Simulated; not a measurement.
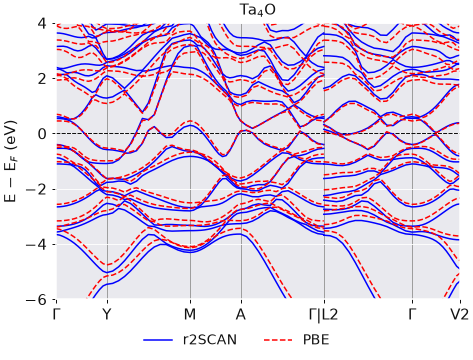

Band structures of Ta4O, space group C2/m (No. 12), 5 atoms in the cell, by two methods on the same cell. Each is counted from its own Fermi level.

What changes from one method to the other?

Answer. Both give a metal. The 5 bands that come within 1 eV of the Fermi level differ by 0.08 eV on average and by 0.24 eV at most (at M).

Settings. r2SCAN: DFT r2SCAN, scalar-relativistic, plane waves, PAW, no spin polarisation, 8×8×14 k mesh, 500 eV cutoff, Gaussian smearing of 0.1 eV. PBE: DFT PBE, scalar-relativistic, plane waves, PAW, no spin polarisation, 8×8×14 k mesh, 420 eV cutoff, Gaussian smearing of 0.1 eV.

The structure is an invented one, so it need not be a known or stable phase. Spin-orbit coupling is left out, which matters for Ta.

Wall times with 5 atoms in the input: PBE single point, 2.2 min; r2SCAN single point, 3 min. They ran on one thread of AMD EPYC 9R45 (Zen 5). This isn't a like-for-like benchmark. The hosts were shared, so the times are rough. The program was a development build.
